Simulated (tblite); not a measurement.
## Run report: C₄H₈NOSi₂, geometry relaxation (part 1 of 2)

The run: geometry relaxation of C₄H₈NOSi₂, multiplicity 2, SMILES O=CC#C[SiH2]NC[SiH2]. Method and program: GFN2-xTB geometry optimisation, gas phase (tblite 0.8.0).

It belongs to a series of runs on one base structure; here: H removed from Si.

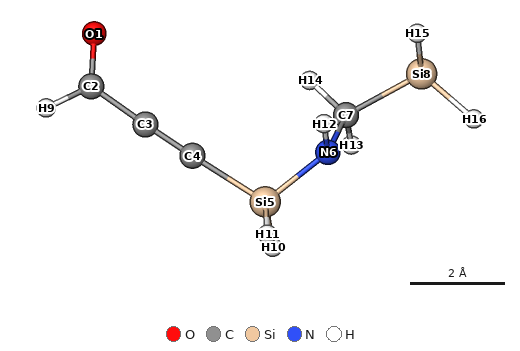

*The starting structure (ball-and-stick view, seen at a tilt; atoms are numbered from 1 in the order of the input).*

**Input**
```
{"job": {"kind": "relax", "xc": "GFN2-xTB", "basis": "xTB"}, "charge": 0, "multiplicity": 2}
O      2.852700     0.199200     3.232700
C      3.186800    -0.497700     2.286900
C      2.329200    -0.717800     1.171100
C      1.582900    -0.875800     0.224600
Si     0.397800    -1.107200    -1.178000
N     -0.766200     0.142000    -1.138000
C     -1.751600     0.317800    -0.071200
Si    -2.957400     1.681000    -0.488000
H      4.172500    -1.013400     2.251000
H     -0.320400    -2.398000    -1.090100
H      1.102400    -0.987900    -2.480200
H     -0.267300     1.017800    -1.273200
H     -2.322000    -0.611800     0.092200
H     -1.249800     0.558400     0.875200
H     -2.236300     2.958700    -0.734200
H     -3.760900     1.343600    -1.692200
```

The first line tells a small driver script what to run in tblite; the rest is the geometry in Å.

Hardware: 1 CPU thread, shared host.

Launched with:
```bash
OMP_NUM_THREADS=1 python <driver script> task.json out
```

**The program's output**
```
step      E/eV     max force
  0    -624.14093    1.309
  1    -624.19331    0.966
  2    -624.21898    1.149
  3    -624.23366    0.751
  4    -624.25257    0.390
  5    -624.27093    0.364
  6    -624.28421    0.329
  7    -624.29152    0.232
  8    -624.29624    0.153
  9    -624.30035    0.156
 10    -624.30312    0.141
 11    -624.30506    0.124
 12    -624.30692    0.133
 13    -624.30892    0.114
 14    -624.31065    0.109
 15    -624.31168    0.062
 16    -624.31228    0.057
 17    -624.31285    0.065
 18    -624.31348    0.081
 19    -624.31410    0.070
 20    -624.31472    0.075
 21    -624.31541    0.080
 22    -624.31616    0.086
 23    -624.31687    0.080
 24    -624.31746    0.048
 25    -624.31794    0.061
 26    -624.31838    0.051
 27    -624.31876    0.059
 28    -624.31911    0.051
 29    -624.31954    0.073
 30    -624.32012    0.081
 31    -624.32084    0.068
 32    -624.32157    0.062
 33    -624.32218    0.069
 34    -624.32276    0.083
 35    -624.32336    0.079
 36    -624.32398    0.065
 37    -624.32460    0.079
 38    -624.32529    0.079
 39    -624.32605    0.087
 40    -624.32674    0.062
 41    -624.32723    0.062
 42    -624.32764    0.057
 43    -624.32812    0.061
 44    -624.32873    0.071
 45    -624.32931    0.060
 46    -624.32978    0.049
 47    -624.33019    0.057
 48    -624.33062    0.075
 49    -624.33103    0.063
 50    -624.33131    0.049
 51    -624.33155    0.042
 52    -624.33178    0.044
 53    -624.33238    0.075
 54    -624.33283    0.079
 55    -624.33344    0.066
 56    -624.33388    0.064
 57    -624.33431    0.056
 58    -624.33477    0.063
 59    -624.33523    0.048
 60    -624.33552    0.052
 61    -624.33577    0.052
 62    -624.33608    0.053
 63    -624.33712    0.092
 64    -624.33782    0.093
 65    -624.33880    0.086
 66    -624.33937    0.073
 67    -624.33977    0.067
 68    -624.34005    0.074
 69    -624.34033    0.034
 70    -624.34054    0.025
 71    -624.34067    0.028
 72    -624.34077    0.025
 73    -624.34097    0.034
 74    -624.34125    0.047
 75    -624.34165    0.070
 76    -624.34208    0.070
 77    -624.34245    0.049
 78    -624.34278    0.044
 79    -624.34294    0.124
 80    -624.34341    0.088
 81    -624.34378    0.093
 82    -624.34445    0.059
 83    -624.34476    0.054
 84    -624.34551    0.074
 85    -624.34621    0.068
 86    -624.34668    0.097
 87    -624.34682    0.175
 88    -624.34747    0.063
 89    -624.34799    0.057
 90    -624.34865    0.090
 91    -624.34928    0.053
 92    -624.34988    0.059
 93    -624.35048    0.079
 94    -624.35106    0.052
 95    -624.35153    0.063
 96    -624.35181    0.054
 97    -624.35199    0.061
 98    -624.35215    0.057
 99    -624.35236    0.053
100    -624.35276    0.049
101    -624.35324    0.043
102    -624.35368    0.042
103    -624.35391    0.034
104    -624.35402    0.029
105    -624.35413    0.044
106    -624.35429    0.043
107    -624.35458    0.030
108    -624.35473    0.063
109    -624.35483    0.046
110    -624.35494    0.033
111    -624.35510    0.043
112    -624.35542    0.054
113    -624.35579    0.042
114    -624.35608    0.038
115    -624.35623    0.032
116    -624.35628    0.075
117    -624.35642    0.038
118    -624.35660    0.051
119    -624.35680    0.073
120    -624.35694    0.067
121    -624.35702    0.034
122    -624.35707    0.020
123    -624.35712    0.021
124    -624.35720    0.020
125    -624.35729    0.024
126    -624.35739    0.025
127    -624.35750    0.035
128    -624.35763    0.040
129    -624.35778    0.038
130    -624.35792    0.071
131    -624.35803    0.026
132    -624.35811    0.016
133    -624.35815    0.014
134    -624.35817    0.012
135    -624.35819    0.011
136    -624.35821    0.010
137    -624.35823    0.011
138    -624.35826    0.012
139    -624.35830    0.011
140    -624.35833    0.010
141    -624.35835    0.010
```

**Trajectory as extended XYZ (Å, eV, eV/Å), 30 of the 142 frames kept, from step=0 to step=141**
```
16
Properties=species:S:1:pos:R:3:forces:R:3 step=0 energy=-624.14093
O     2.8527    0.1992    3.2327    0.4680  -0.5060  -0.5160
C     3.1868   -0.4977    2.2869   -0.5150   0.5620   0.6780
C     2.3292   -0.7178    1.1711    0.0780  -0.1670  -0.3550
C     1.5829   -0.8758    0.2246    0.4150  -0.1880   0.3980
Si    0.3978   -1.1072   -1.1780    0.0960  -0.9460  -0.5320
N    -0.7662    0.1420   -1.1380   -0.2320   0.7070   0.1130
C    -1.7516    0.3178   -0.0712    0.1440  -0.5070   0.4520
Si   -2.9574    1.6810   -0.4880   -0.2630   0.7420  -1.0460
H     4.1725   -1.0134    2.2510   -0.2330   0.1140  -0.0700
H    -0.3204   -2.3980   -1.0901    0.1650   0.2610   0.1340
H     1.1024   -0.9879   -2.4802   -0.1140   0.0650   0.3800
H    -0.2673    1.0178   -1.2732   -0.4160   0.1240  -0.1410
H    -2.3220   -0.6118    0.0922    0.4890   0.0830  -0.1630
H    -1.2498    0.5584    0.8752    0.0390  -0.1870   0.0810
H    -2.2363    2.9587   -0.7342   -0.2480  -0.2720   0.1710
H    -3.7609    1.3436   -1.6922    0.1260   0.1150   0.4160
16
Properties=species:S:1:pos:R:3:forces:R:3 step=5 energy=-624.27093
O     2.8735    0.1961    3.2452   -0.1010   0.1020   0.1220
C     3.1689   -0.4868    2.2971   -0.0010  -0.1130  -0.2700
C     2.3444   -0.7287    1.1548   -0.0920   0.0600   0.0790
C     1.5943   -0.9154    0.2187    0.1430  -0.1860   0.0620
Si    0.3904   -1.1284   -1.1899    0.0230  -0.0340   0.0740
N    -0.7608    0.1564   -1.1261   -0.0600   0.2380   0.1370
C    -1.7494    0.3238   -0.0546    0.2070  -0.2890   0.0800
Si   -2.9470    1.7017   -0.5472    0.0170  -0.0660   0.0120
H     4.1479   -1.0032    2.2409    0.0400  -0.0360  -0.0440
H    -0.3187   -2.3982   -1.0706   -0.0360  -0.0070   0.0950
H     1.1014   -0.9791   -2.4579    0.0250   0.0460   0.0060
H    -0.3105    1.0482   -1.2912   -0.1310   0.0580  -0.1520
H    -2.2780   -0.6272    0.0772    0.1460   0.0850  -0.0530
H    -1.2436    0.5394    0.8985   -0.0880  -0.0230  -0.0320
H    -2.2479    2.9624   -0.7222    0.0340   0.1790   0.0020
H    -3.7725    1.3480   -1.6840   -0.1250  -0.0130  -0.1180
16
Properties=species:S:1:pos:R:3:forces:R:3 step=10 energy=-624.30312
O     2.8683    0.1950    3.2441    0.0530  -0.0270  -0.0210
C     3.1649   -0.4850    2.2888   -0.0490   0.0340   0.0920
C     2.3284   -0.7235    1.1641    0.0490  -0.0650   0.0140
C     1.6171   -0.9779    0.2160   -0.0660  -0.0480  -0.0560
Si    0.3906   -1.1270   -1.1777    0.0440   0.0460   0.0110
N    -0.7398    0.1779   -1.1064    0.0700  -0.0260   0.0080
C    -1.7295    0.3147   -0.0447   -0.0690   0.1030  -0.0670
Si   -2.9320    1.6929   -0.5698   -0.0090  -0.0170   0.0450
H     4.1439   -1.0044    2.2239   -0.0020   0.0300  -0.0210
H    -0.3287   -2.3939   -1.0389   -0.0380   0.0750   0.0370
H     1.1031   -0.9645   -2.4437   -0.0010   0.0100  -0.0070
H    -0.3538    1.0831   -1.3374    0.0150  -0.0380  -0.0770
H    -2.2389   -0.6437    0.0632    0.0050  -0.0130  -0.0040
H    -1.2518    0.5293    0.9199   -0.0080   0.0230   0.0050
H    -2.2551    2.9853   -0.7158   -0.0660  -0.1100   0.0000
H    -3.7940    1.3508   -1.6970    0.0740   0.0220   0.0430
16
Properties=species:S:1:pos:R:3:forces:R:3 step=15 energy=-624.31168
O     2.8728    0.1951    3.2470   -0.0030  -0.0010   0.0180
C     3.1601   -0.4880    2.2933    0.0380  -0.0160  -0.0060
C     2.3244   -0.7420    1.1716   -0.0130  -0.0400   0.0290
C     1.6231   -1.0091    0.2193    0.0260   0.0220   0.0280
Si    0.4003   -1.1195   -1.1751   -0.0190  -0.0230  -0.0270
N    -0.7207    0.1849   -1.0972   -0.0280   0.0050  -0.0480
C    -1.7257    0.3204   -0.0513    0.0390  -0.0190   0.0220
Si   -2.9408    1.6828   -0.5561   -0.0540   0.0100   0.0110
H     4.1442   -0.9956    2.2129    0.0280   0.0160   0.0180
H    -0.3460   -2.3658   -1.0166   -0.0390   0.0010   0.0020
H     1.1048   -0.9564   -2.4441    0.0150  -0.0050  -0.0100
H    -0.3603    1.0842   -1.3806   -0.0120   0.0160  -0.0070
H    -2.2253   -0.6444    0.0552    0.0100  -0.0030  -0.0190
H    -1.2625    0.5369    0.9200    0.0350   0.0230   0.0130
H    -2.2733    2.9699   -0.7143    0.0070   0.0440   0.0200
H    -3.7826    1.3559   -1.6953   -0.0300  -0.0320  -0.0440
16
Properties=species:S:1:pos:R:3:forces:R:3 step=19 energy=-624.31410
O     2.8760    0.1931    3.2505   -0.0020  -0.0210  -0.0240
C     3.1641   -0.4911    2.2973   -0.0070  -0.0160   0.0150
C     2.3235   -0.7580    1.1806   -0.0040  -0.0030   0.0150
C     1.6254   -1.0119    0.2220   -0.0320   0.0090  -0.0190
Si    0.4000   -1.1195   -1.1778    0.0040   0.0310   0.0380
N    -0.7218    0.1872   -1.1047    0.0010   0.0040   0.0020
C    -1.7206    0.3228   -0.0515   -0.0350   0.0380  -0.0330
Si   -2.9523    1.6812   -0.5509    0.0480  -0.0120  -0.0490
H     4.1523   -0.9887    2.2144    0.0400   0.0070   0.0060
H    -0.3605   -2.3575   -1.0105   -0.0060   0.0100  -0.0100
H     1.1089   -0.9565   -2.4465   -0.0050  -0.0200   0.0250
H    -0.3645    1.0864   -1.3935   -0.0140   0.0050   0.0010
H    -2.2180   -0.6439    0.0499    0.0200   0.0100   0.0270
H    -1.2564    0.5436    0.9201    0.0230  -0.0090  -0.0480
H    -2.2797    2.9716   -0.7082   -0.0460  -0.0260   0.0270
H    -3.7840    1.3501   -1.7024    0.0170  -0.0080   0.0280
16
Properties=species:S:1:pos:R:3:forces:R:3 step=24 energy=-624.31746
O     2.8781    0.1834    3.2518   -0.0150  -0.0220   0.0170
C     3.1710   -0.5046    2.3027    0.0060   0.0160  -0.0070
C     2.3210   -0.7852    1.1953    0.0420   0.0030  -0.0230
C     1.6226   -1.0125    0.2296   -0.0250  -0.0010   0.0340
Si    0.3981   -1.1115   -1.1710    0.0110  -0.0130  -0.0030
N    -0.7235    0.1947   -1.1177    0.0160  -0.0040  -0.0330
C    -1.7163    0.3309   -0.0607    0.0270  -0.0270   0.0040
Si   -2.9563    1.6734   -0.5591   -0.0210   0.0040   0.0190
H     4.1738   -0.9745    2.2167   -0.0300  -0.0120  -0.0300
H    -0.3831   -2.3381   -1.0047    0.0190   0.0110  -0.0020
H     1.1127   -0.9647   -2.4380    0.0000  -0.0150   0.0210
H    -0.3760    1.0939   -1.4152    0.0170   0.0180  -0.0140
H    -2.2012   -0.6395    0.0526   -0.0240  -0.0260   0.0190
H    -1.2399    0.5540    0.9024    0.0060   0.0420   0.0220
H    -2.3053    2.9728   -0.6886   -0.0160   0.0390   0.0030
H    -3.7834    1.3365   -1.7075   -0.0120  -0.0130  -0.0260
16
Properties=species:S:1:pos:R:3:forces:R:3 step=29 energy=-624.31954
O     2.8743    0.1686    3.2573    0.0040  -0.0180   0.0180
C     3.1765   -0.5096    2.3041    0.0080  -0.0270  -0.0230
C     2.3306   -0.7967    1.1965   -0.0300   0.0440  -0.0140
C     1.6104   -1.0119    0.2443    0.0130  -0.0070   0.0140
Si    0.3998   -1.1083   -1.1659   -0.0300  -0.0040  -0.0160
N    -0.7229    0.1985   -1.1315   -0.0200   0.0120   0.0430
C    -1.7104    0.3335   -0.0663    0.0070   0.0170   0.0100
Si   -2.9625    1.6688   -0.5613   -0.0060  -0.0090  -0.0050
H     4.1819   -0.9703    2.2099    0.0090   0.0050   0.0090
H    -0.3913   -2.3267   -1.0026    0.0030  -0.0280   0.0070
H     1.1184   -0.9758   -2.4292    0.0330  -0.0040  -0.0150
H    -0.3768    1.0994   -1.4302   -0.0050  -0.0370   0.0070
H    -2.1937   -0.6392    0.0609    0.0520   0.0510  -0.0080
H    -1.2283    0.5722    0.8923   -0.0160   0.0000  -0.0280
H    -2.3307    2.9812   -0.6748   -0.0310  -0.0010   0.0010
H    -3.7830    1.3252   -1.7148    0.0090   0.0050   0.0000
16
Properties=species:S:1:pos:R:3:forces:R:3 step=34 energy=-624.32276
O     2.8718    0.1275    3.2727    0.0340  -0.0290   0.0050
C     3.1852   -0.5217    2.3021   -0.0270   0.0170   0.0230
C     2.3363   -0.7918    1.1928   -0.0160  -0.0100   0.0170
C     1.5887   -1.0181    0.2650    0.0130   0.0250  -0.0780
Si    0.3956   -1.1083   -1.1635    0.0210  -0.0210   0.0170
N    -0.7215    0.2040   -1.1408    0.0420  -0.0170  -0.0230
C    -1.6996    0.3518   -0.0720   -0.0050   0.0150  -0.0070
Si   -2.9782    1.6609   -0.5668   -0.0060   0.0000   0.0010
H     4.1979   -0.9642    2.1985   -0.0100   0.0060  -0.0110
H    -0.4014   -2.3232   -0.9943    0.0000  -0.0160  -0.0130
H     1.1421   -0.9955   -2.4163   -0.0240   0.0070   0.0350
H    -0.3788    1.0986   -1.4565    0.0220   0.0200  -0.0160
H    -2.1612   -0.6253    0.0732   -0.0430  -0.0250   0.0290
H    -1.2128    0.6095    0.8766    0.0190   0.0340   0.0370
H    -2.3923    2.9961   -0.6520   -0.0210  -0.0080  -0.0030
H    -3.7793    1.3087   -1.7300    0.0010   0.0010  -0.0140
16
Properties=species:S:1:pos:R:3:forces:R:3 step=39 energy=-624.32605
O     2.8799    0.0752    3.2996   -0.0300   0.0150   0.0350
C     3.1877   -0.5353    2.3035    0.0210  -0.0210  -0.0030
C     2.3308   -0.7901    1.1957   -0.0020  -0.0040   0.0260
C     1.5845   -1.0092    0.2648    0.0700  -0.0010   0.0520
Si    0.3921   -1.1161   -1.1575   -0.0240   0.0160  -0.0180
N    -0.7121    0.2078   -1.1513   -0.0480   0.0110   0.0380
C    -1.6861    0.3727   -0.0770    0.0240  -0.0210   0.0210
Si   -2.9975    1.6493   -0.5727    0.0150  -0.0090  -0.0220
H     4.2085   -0.9546    2.1781   -0.0250  -0.0070  -0.0550
H    -0.4119   -2.3282   -0.9922    0.0130   0.0130   0.0000
H     1.1597   -1.0137   -2.3945   -0.0150   0.0040  -0.0460
H    -0.3696    1.0965   -1.4882   -0.0140  -0.0420   0.0240
H    -2.1391   -0.6072    0.0987    0.0380   0.0530   0.0080
H    -1.1931    0.6622    0.8629   -0.0170  -0.0090  -0.0450
H    -2.4686    3.0078   -0.6298    0.0000   0.0130   0.0000
H    -3.7727    1.2920   -1.7513   -0.0060  -0.0110  -0.0150
16
Properties=species:S:1:pos:R:3:forces:R:3 step=44 energy=-624.32873
O     2.8851    0.0313    3.3281    0.0390  -0.0430  -0.0190
C     3.1895   -0.5488    2.3119   -0.0260   0.0260   0.0190
C     2.3248   -0.7933    1.2102   -0.0130   0.0000   0.0030
C     1.5942   -1.0076    0.2664   -0.0570  -0.0200  -0.0370
Si    0.3931   -1.1165   -1.1529    0.0540   0.0080   0.0170
N    -0.7109    0.2073   -1.1544    0.0200  -0.0200  -0.0290
C    -1.6739    0.3916   -0.0784   -0.0420   0.0240  -0.0020
Si   -3.0090    1.6394   -0.5871    0.0000   0.0090  -0.0190
H     4.2125   -0.9460    2.1460    0.0200   0.0120   0.0320
H    -0.4169   -2.3239   -0.9880    0.0130  -0.0010   0.0160
H     1.1630   -1.0249   -2.3903   -0.0290   0.0120  -0.0380
H    -0.3693    1.0872   -1.5098    0.0040   0.0300  -0.0010
H    -2.1115   -0.5859    0.1251   -0.0260  -0.0510   0.0310
H    -1.1774    0.7068    0.8477    0.0210   0.0360   0.0330
H    -2.5326    3.0187   -0.6113    0.0040  -0.0150  -0.0100
H    -3.7684    1.2736   -1.7745    0.0190  -0.0070   0.0040
16
Properties=species:S:1:pos:R:3:forces:R:3 step=49 energy=-624.33103
O     2.8975   -0.0119    3.3538   -0.0330   0.0110   0.0290
C     3.1882   -0.5583    2.3164    0.0250  -0.0300  -0.0110
C     2.3131   -0.7916    1.2199    0.0120  -0.0050  -0.0100
C     1.5947   -1.0096    0.2669    0.0150   0.0150   0.0280
Si    0.4011   -1.1151   -1.1541   -0.0560  -0.0060  -0.0290
N    -0.7106    0.2041   -1.1568   -0.0050   0.0230   0.0220
C    -1.6695    0.4044   -0.0757    0.0360  -0.0170   0.0000
Si   -3.0161    1.6331   -0.6021    0.0000  -0.0210   0.0170
H     4.2158   -0.9355    2.1285    0.0070   0.0040  -0.0140
H    -0.4088   -2.3215   -0.9805    0.0100  -0.0110   0.0090
H     1.1517   -1.0276   -2.4053   -0.0220   0.0140   0.0090
H    -0.3673    1.0817   -1.5188   -0.0190   0.0130   0.0060
H    -2.0965   -0.5741    0.1576    0.0210   0.0330   0.0020
H    -1.1659    0.7509    0.8382   -0.0170  -0.0070  -0.0200
H    -2.5762    3.0235   -0.6048    0.0160  -0.0060  -0.0170
H    -3.7588    1.2565   -1.7944    0.0080  -0.0110  -0.0200
16
Properties=species:S:1:pos:R:3:forces:R:3 step=53 energy=-624.33238
O     2.8999   -0.0466    3.3716   -0.0030  -0.0430  -0.0450
C     3.1913   -0.5707    2.3219   -0.0230   0.0200  -0.0090
C     2.3114   -0.7977    1.2261    0.0140  -0.0070   0.0000
C     1.5923   -1.0086    0.2716   -0.0200   0.0130  -0.0250
Si    0.3968   -1.1137   -1.1545    0.0440   0.0130   0.0590
N    -0.7080    0.2097   -1.1584   -0.0020   0.0030  -0.0120
C    -1.6602    0.4157   -0.0766   -0.0340   0.0330   0.0160
Si   -3.0236    1.6229   -0.6094   -0.0230  -0.0010  -0.0110
H     4.2238   -0.9241    2.1141   -0.0030   0.0050   0.0120
H    -0.4084   -2.3207   -0.9705   -0.0100  -0.0170   0.0030
H     1.1420   -1.0278   -2.4081   -0.0080   0.0090   0.0030
H    -0.3734    1.0852   -1.5323    0.0010   0.0070  -0.0040
H    -2.0759   -0.5601    0.1793    0.0070  -0.0260  -0.0050
H    -1.1573    0.7832    0.8270    0.0210   0.0160   0.0330
H    -2.6101    3.0222   -0.6006    0.0140  -0.0220  -0.0200
H    -3.7481    1.2401   -1.8128    0.0240  -0.0050   0.0040
16
Properties=species:S:1:pos:R:3:forces:R:3 step=58 energy=-624.33477
O     2.8969   -0.1223    3.3964   -0.0160  -0.0080  -0.0020
C     3.1930   -0.5901    2.3224    0.0190  -0.0110   0.0200
C     2.3104   -0.8020    1.2283    0.0060   0.0060  -0.0210
C     1.5864   -0.9961    0.2745    0.0220  -0.0060  -0.0130
Si    0.3923   -1.1080   -1.1466   -0.0470   0.0130  -0.0400
N    -0.7093    0.2198   -1.1545   -0.0180  -0.0040   0.0240
C    -1.6514    0.4397   -0.0657    0.0090  -0.0140   0.0150
Si   -3.0425    1.6041   -0.6230    0.0230   0.0090   0.0040
H     4.2337   -0.9038    2.0925    0.0050   0.0090  -0.0010
H    -0.3959   -2.3293   -0.9525   -0.0020   0.0590  -0.0060
H     1.1107   -1.0186   -2.4170    0.0140  -0.0060   0.0360
H    -0.3812    1.0914   -1.5448    0.0000  -0.0290   0.0010
H    -2.0401   -0.5391    0.2217    0.0030   0.0110   0.0120
H    -1.1422    0.8459    0.8194   -0.0180  -0.0080   0.0010
H    -2.6516    3.0099   -0.6133    0.0030   0.0020  -0.0150
H    -3.7167    1.2075   -1.8492   -0.0010  -0.0220  -0.0150
16
Properties=species:S:1:pos:R:3:forces:R:3 step=63 energy=-624.33712
O     2.8890   -0.1884    3.4142    0.0190  -0.0570  -0.0700
C     3.1977   -0.6121    2.3245   -0.0210   0.0480  -0.0040
C     2.3168   -0.8103    1.2241    0.0100  -0.0060   0.0100
C     1.5887   -0.9933    0.2707    0.0330   0.0080   0.0180
Si    0.3840   -1.0972   -1.1432    0.0440  -0.0110   0.0300
N    -0.7142    0.2293   -1.1508   -0.0110   0.0000   0.0200
C    -1.6440    0.4590   -0.0556    0.0040  -0.0070   0.0260
Si   -3.0528    1.5892   -0.6360   -0.0210  -0.0180  -0.0160
H     4.2479   -0.8800    2.0776   -0.0230   0.0040   0.0280
H    -0.4059   -2.3099   -0.9372   -0.0460  -0.0170  -0.0030
H     1.1041   -1.0163   -2.4086    0.0340   0.0010  -0.0370
H    -0.3934    1.0913   -1.5653   -0.0150   0.0220   0.0140
H    -2.0087   -0.5200    0.2605   -0.0230   0.0160   0.0030
H    -1.1350    0.8944    0.8158   -0.0020   0.0000  -0.0180
H    -2.6922    3.0019   -0.6245    0.0070   0.0240  -0.0180
H    -3.6893    1.1713   -1.8776    0.0120  -0.0100   0.0180
```

Timing: the GFN2-xTB geometry optimisation behind this (16 atoms in its input) took 1 s of wall time on one thread of Arm Neoverse V2, with a peak memory of 0.18 GiB. The machine was shared, so the time is rough.
